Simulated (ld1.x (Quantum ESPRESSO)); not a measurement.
# Pseudopotential generation for Tb: ultrasoft, PBEsol

Aim: build the potential from the settings below, then test how well it stands in for the atom: other configurations, scattering, ghost states and the plane-wave cutoff that it needs.

Program: ld1.x (Quantum ESPRESSO) 7.5. Reference atom: PBEsol, scalar-relativistic, spherical and spin-unpolarised. All values are calculated.

## 1. The atom and the settings

Typed settings, in words:

| Property | Result |
| --- | --- |
| element | terbium (Tb, Z = 65) |
| type | ultrasoft |
| frozen core | [Kr] 4d10 |
| valence charge | 19 |
| reference configuration | 4f9 5s2 5p6 5d0 6s2 6p0 |
| partial waves | 5s (bound): rcut 2.25, rcutus 2.50 bohr; 6s (bound): rcut 2.25, rcutus 2.50 bohr; 5p (bound): rcut 2.45, rcutus 2.75 bohr; 6p (bound, empty): rcut 2.45, rcutus 2.75 bohr; 5d (bound, empty): rcut 1.55, rcutus 2.10 bohr; 5d channel at 0.4 Ry: rcut 1.55, rcutus 2.10 bohr; 4f (bound): rcut 0.95, rcutus 1.30 bohr; 4f channel at 5.15 Ry: rcut 0.95, rcutus 1.30 bohr |
| local potential | all-electron potential smoothed inside 2.75 bohr (lloc = -1) |
| core correction | Bessel-smoothed model core, default radius (core density twice the valence density) |
| augmentation charge | PSQ, radius 0.70 bohr |

## 2. The generation run

Input file Tb.in:

```
 &input
   title='Tb', zed=65., rel=1, dft='PBESOL', iswitch=3,
   config='[Xe] 4f9 5d0 6s2 6p0',
   nld=4, rlderiv=3.00, eminld=-5.0, emaxld=5.0, deld=0.02
 /
 &inputp
   pseudotype=3, tm=.true., lloc=-1, rcloc=2.75,
   nlcc=.true., new_core_ps=.true.,
   which_augfun='PSQ', rmatch_augfun=0.70,
   file_pseudopw='Tb.UPF', file_wfcaegen='ae.wfc', file_wfcncgen='nc.wfc', file_beta='beta', file_chi='chi', file_wfcusgen='us.wfc'
 /
8
5S  1  0   2.00   0.00  2.25  2.50  0.0
6S  2  0   2.00   0.00  2.25  2.50  0.0
5P  2  1   6.00   0.00  2.45  2.75  0.0
6P  3  1   0.00   0.00  2.45  2.75  0.0
5D  3  2   0.00   0.00  1.55  2.10  0.0
5D  3  2   0.00   0.40  1.55  2.10  0.0
4F  4  3   9.00   0.00  0.95  1.30  0.0
4F  4  3   0.00   5.15  0.95  1.30  0.0
 &test
   configts(1)='4f9 5s2 5p6 5d0 6s2 6p0'
 /
```

Run with:

```console
$ ld1.x < Tb.in > Tb.out
```

The output, Tb.out (without the banner and most projector matrices):

```text
     Program LD1 v.7.5
     --------------------------- All-electron run ----------------------------

     Tb
     scalar relativistic calculation

     atomic number is 65.00
     dft =PBESOL   lsd =0 sic =0 latt =0  beta=0.20 tr2=1.0E-14
     Exchange-correlation= PBESOL
                           (   1   4  10   8   0   0   0)
     mesh =1263 r(mesh) =  99.54529 a.u. xmin = -7.00 dx = 0.01250
     1 Ry =  13.60569312 eV, c = 137.03599908

     n l     nl                  e(Ry)          e(Ha)          e(eV)
     1 0     1S 1( 2.00)     -3810.2350     -1905.1175    -51840.8878
     2 0     2S 1( 2.00)      -631.6364      -315.8182     -8593.8515
     2 1     2P 1( 6.00)      -561.3078      -280.6539     -7636.9822
     3 0     3S 1( 2.00)      -140.0765       -70.0382     -1905.8378
     3 1     3P 1( 6.00)      -118.3920       -59.1960     -1610.8054
     4 0     4S 1( 2.00)       -27.7230       -13.8615      -377.1910
     4 1     4P 1( 6.00)       -20.5838       -10.2919      -280.0573
     3 2     3D 1(10.00)       -90.1344       -45.0672     -1226.3415
     5 0     5S 1( 2.00)        -3.4927        -1.7464       -47.5212
     5 1     5P 1( 6.00)        -1.8267        -0.9134       -24.8539
     4 2     4D 1(10.00)       -10.7896        -5.3948      -146.8005
     4 3     4F 1( 9.00)        -0.2258        -0.1129        -3.0716
     5 2     5D 1( 0.00)        -0.0969        -0.0484        -1.3183
     6 0     6S 1( 2.00)        -0.2736        -0.1368        -3.7225
     6 1     6P 1( 0.00)        -0.0848        -0.0424        -1.1538

     final scf error:  7.7E-15 reached in  30 iterations

     Etot =  -23410.029872 Ry,  -11705.014936 Ha, -318509.682433 eV

     Ekin =   25196.564765 Ry,   12598.282382 Ha,  342816.727942 eV
     Encl =  -57221.323930 Ry,  -28610.661965 Ha, -778535.773482 eV
     Eh   =    9118.586760 Ry,    4559.293380 Ha,  124064.693169 eV
     Exc  =    -503.857466 Ry,    -251.928733 Ha,   -6855.330061 eV

     normalization and overlap integrals

     s(1S/1S) =  1.000000  <r> =   0.0215  <r2> =    0.0006  r(max) =   0.0136
     s(2S/2S) =  1.000000  <r> =   0.0915  <r2> =    0.0099  r(max) =   0.0772
     s(2P/2P) =  1.000000  <r> =   0.0809  <r2> =    0.0080  r(max) =   0.0632
     s(3S/3S) =  1.000000  <r> =   0.2395  <r2> =    0.0655  r(max) =   0.2205
     s(3P/3P) =  1.000000  <r> =   0.2382  <r2> =    0.0657  r(max) =   0.2150
     s(4S/4S) =  1.000000  <r> =   0.5416  <r2> =    0.3311  r(max) =   0.5031
     s(4P/4P) =  1.000000  <r> =   0.5738  <r2> =    0.3746  r(max) =   0.5289
     s(3D/3D) =  1.000000  <r> =   0.2166  <r2> =    0.0551  r(max) =   0.1761
     s(5S/5S) =  1.000000  <r> =   1.3263  <r2> =    1.9821  r(max) =   1.1772
     s(5P/5P) =  1.000000  <r> =   1.5733  <r2> =    2.8235  r(max) =   1.3507
     s(4D/4D) =  1.000000  <r> =   0.6239  <r2> =    0.4521  r(max) =   0.5491
     s(4F/4F) =  1.000000  <r> =   0.9100  <r2> =    1.1640  r(max) =   0.5561
     s(5D/5D) =  1.000000  <r> =   3.4268  <r2> =   15.0841  r(max) =   2.1183
     s(6S/6S) =  1.000000  <r> =   4.1444  <r2> =   19.5540  r(max) =   3.4925
     s(6P/6P) =  1.000000  <r> =   5.9048  <r2> =   40.3329  r(max) =   4.8337

     ------------------------ End of All-electron run ------------------------

     --------------------- Generating US pseudopotential ---------------------

      Generating local potential from pseudized AE potential:
      Matching radius rcloc =   2.7500

      Local pseudo, rcloc= 2.720 Estimated cut-off energy=     3.36 Ry

      Computing core charge for nlcc:

       r > 0.79 : true rho core
      Core charge pseudized with two Bessel functions
      Integrated core pseudo-charge :  26.66
      Wfc-us  5S rcutus= 2.523  Estimated cut-off energy=     9.01 Ry
      Wfc-us  6S rcutus= 2.523  Estimated cut-off energy=    18.37 Ry
      Wfc-us  5P rcutus= 2.720  Estimated cut-off energy=    11.68 Ry
      Wfc-us  6P rcutus= 2.720  Estimated cut-off energy=    21.85 Ry
      Wfc-us  5D rcutus= 2.118  Estimated cut-off energy=    24.69 Ry
      Wfc-us  5D rcutus= 2.118  Estimated cut-off energy=    25.72 Ry
      Wfc-us  4F rcutus= 1.285  Estimated cut-off energy=    95.89 Ry
      Wfc-us  4F rcutus= 1.285  Estimated cut-off energy=    84.11 Ry

     Q pseudized with Bessel functions
     Expected ecutrho=    1081.8884 due to l1=  3   l2=  3

     ------------------- End of pseudopotential generation -------------------

     [... the all-electron block is printed once more ...]


     Computing logarithmic derivative in   2.98734
     Computing logarithmic derivative in   2.98734
     Computing the partial wave expansion
     R is outside the sphere for l=    0 j= 0.00
     R is outside the sphere for l=    0 j= 0.00
     R is outside the sphere for l=    1 j= 0.00
     R is outside the sphere for l=    1 j= 0.00
     R is outside the sphere for l=    2 j= 0.00
     R is outside the sphere for l=    2 j= 0.00
     R is outside the sphere for l=    3 j= 0.00
     R is outside the sphere for l=    3 j= 0.00

     ---------------------- Testing the pseudopotential ----------------------

     Tb
     scalar relativistic calculation

     atomic number is 65.00   valence charge is 19.00
     dft =PBESOL   lsd =0 sic =0 latt =0  beta=0.20 tr2=1.0E-14
     mesh =1263 r(mesh) =  99.54529 xmin = -7.00 dx = 0.01250

     n l     nl             e AE (Ry)        e PS (Ry)    De AE-PS (Ry)
     4 3     4F   1( 9.00)       -0.22576       -0.22573       -0.00002
     1 0     5S   1( 2.00)       -3.49275       -3.49273       -0.00002
     2 1     5P   1( 6.00)       -1.82673       -1.82671       -0.00002
     3 2     5D   1( 0.00)       -0.09690       -0.09689       -0.00001
     2 0     6S   1( 2.00)       -0.27360       -0.27359       -0.00000
     3 1     6P   1( 0.00)       -0.08480       -0.08480        0.00000

     eps = 2.9E-15  iter =  9

     Etot =  -23410.029872 Ry,  -11705.014936 Ha, -318509.682433 eV
     Etotps =  -361.328041 Ry,    -180.664021 Ha,   -4916.118445 eV

     Ekin =      79.037889 Ry,      39.518944 Ha,    1075.365256 eV
     Encl =    -516.261445 Ry,    -258.130723 Ha,   -7024.094796 eV
     Ehrt =     244.828458 Ry,     122.414229 Ha,    3331.060867 eV
     Ecxc =    -143.550285 Ry,     -71.775142 Ha,   -1953.101119 eV
     (Ecc =    -100.457825 Ry,     -50.228913 Ha,   -1366.798341 eV)
     Epseu=     -25.382658 Ry,     -12.691329 Ha,    -345.348654 eV

     ---------------------- End of pseudopotential test ----------------------
```

Run time: 1.2 s. Hardware: 1 thread of Neoverse-V2, shared host. (Generation and the later configuration tests together.)

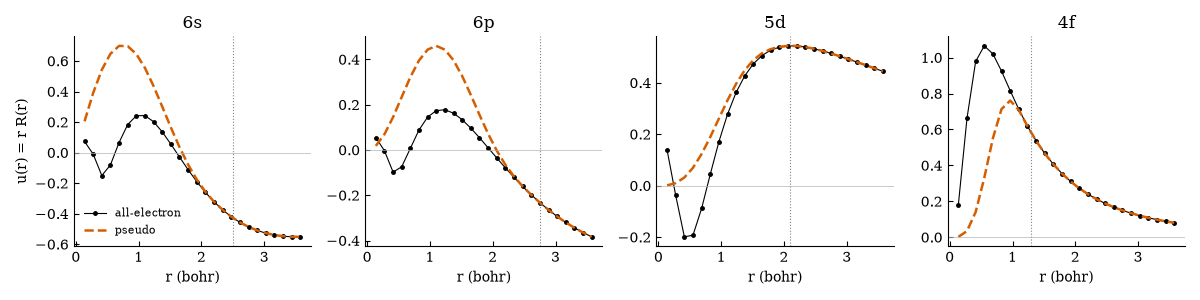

Bound waves of the atom and their pseudo partners (6s, 6p, 5d, 4f), with the matching radii dotted. The curves join 26 sampled radii, too few to resolve the innermost nodes.

## 3. Testing the new file in other configurations

Input file Tb.test.in:

```
 &input
   title='Tb', zed=65., rel=1, dft='PBESOL', iswitch=2,
   config='[Xe] 4f9 5d0 6s2 6p0'
 /
 &test
   file_pseudo='Tb.UPF', nconf=8,
   configts(1)='4f9 5s2 5p6 5d0 6s2 6p0',
   configts(2)='4f9 5s2 5p6 5d0 6s1 6p0',
   configts(3)='4f9 5s2 5p6 5d0 6s0 6p0',
   configts(4)='4f8 5s2 5p6 5d0 6s0 6p0',
   configts(5)='4f8 5s2 5p6 5d1 6s2 6p0',
   configts(6)='4f9 5s1 5p6 5d0 6s2 6p0',
   configts(7)='4f7 5s2 5p6 5d0 6s0 6p0',
   configts(8)='4f9 5s2 5p6 5d0 6s1 6p1'
 /
```

Run with:

```console
$ ld1.x < Tb.test.in > Tb.test.out
```

Tb.test.out, the pseudopotential blocks:

```text
     ---------------------- Testing the pseudopotential ----------------------

     Tb
     scalar relativistic calculation

     atomic number is 65.00   valence charge is 19.00
     dft =PBESOL   lsd =0 sic =0 latt =0  beta=0.20 tr2=1.0E-14
     mesh =1263 r(mesh) =  99.54529 xmin = -7.00 dx = 0.01250

     n l     nl             e AE (Ry)        e PS (Ry)    De AE-PS (Ry)
     4 3     4F   1( 9.00)       -0.22576       -0.22573       -0.00002
     1 0     5S   1( 2.00)       -3.49275       -3.49273       -0.00002
     2 1     5P   1( 6.00)       -1.82673       -1.82671       -0.00002
     3 2     5D   1( 0.00)       -0.09690       -0.09689       -0.00001
     2 0     6S   1( 2.00)       -0.27360       -0.27359       -0.00000
     3 1     6P   1( 0.00)       -0.08480       -0.08480        0.00000

     eps = 3.3E-15  iter =  9

     Etot =  -23410.029872 Ry,  -11705.014936 Ha, -318509.682433 eV
     Etotps =  -361.328041 Ry,    -180.664021 Ha,   -4916.118446 eV

     Ekin =      79.037888 Ry,      39.518944 Ha,    1075.365256 eV
     Encl =    -516.261445 Ry,    -258.130723 Ha,   -7024.094796 eV
     Ehrt =     244.828458 Ry,     122.414229 Ha,    3331.060867 eV
     Ecxc =    -143.550285 Ry,     -71.775142 Ha,   -1953.101119 eV
     (Ecc =    -100.457825 Ry,     -50.228913 Ha,   -1366.798341 eV)
     Epseu=     -25.382658 Ry,     -12.691329 Ha,    -345.348654 eV

     ---------------------- End of pseudopotential test ----------------------
```

7 tests gave no usable energy difference (4f9 5s2 5p6 5d0 6s1 6p0; 4f9 5s2 5p6 5d0 6s0 6p0; 4f8 5s2 5p6 5d0 6s0 6p0; 4f8 5s2 5p6 5d1 6s2 6p0; others); the test run stopped with "negative rho".

## 4. Logarithmic derivatives

Taken from the files of the generation run. The phase is arctan(r·u′/u) with u = r·R, unwrapped, with energies in Ry. A pole is an energy at which the radial function vanishes at the test radius. The pseudo phase is shifted by a multiple of π to meet the all-electron one at the reference energy. Levels narrower than the energy grid can be missing from the poles. Left out: s, where the overlap operator is not positive , so their phases aren't trusted. The last column is the largest difference on the grid between −1 and +1 Ry.

| channel | radius (bohr) | reference (Ry) | poles AE | poles PS | window around the reference with phases within 0.05 rad (Ry) | largest difference near zero (rad) |
| --- | --- | --- | --- | --- | --- | --- |
| p | 2.99 | -0.08 | -1.69, 3.62 | -1.69, 1.93 | below 0.5 | 0.364 |
| d | 2.99 | -0.10 | 0.68 | 0.68 | the whole range | 0.000 |
| f | 2.99 | -0.23 | -0.20, 3.42 | -0.20, 3.45 | below 1.3 | 0.019 |

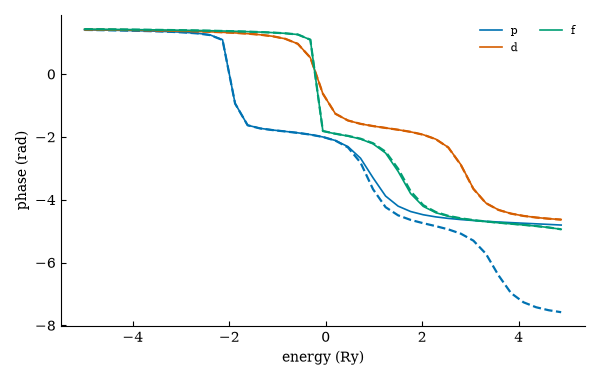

All-electron (solid) and pseudo (dashed) phases against energy.

## 5. Cutoff and ghost test in a Bessel basis

This step uses the generator's waves and projectors in a separate script. Basis: spherical Bessel functions vanishing at 20 bohr, q² up to the cutoff; potential fixed at the reference.

No cutoffs are read. The overlap operator is not positive in s (lowest eigenvalue -0.208), so the test is not defined there. The ghost test is not conclusive.

## 6. Summary of results

| quantity | value |
| --- | --- |
| cutoffs | not determined |
| bound ghosts | not determined |
| configuration tests | no usable energy difference |
| largest phase difference near zero energy, channels read | 0.364 rad |
| lowest eigenvalue of the overlap (Bessel basis) | -0.208 (s) |
| density cutoff estimated by the generator | 1082 Ry |

In words: The overlap operator is not positive definite in s, so a plane-wave run would break down once the basis is large enough. The test run broke off, so later configurations gave nothing; no test gave an energy difference. No cutoffs are read. Ghosts could not be judged. Near zero energy the largest phase difference among the channels read is 0.36 rad, in the p channel. In the p channel the atom's pole at 3.62 Ry sits lower, at 1.93 Ry, in the pseudo curve. All of this concerns the isolated atom, not yet a solid.
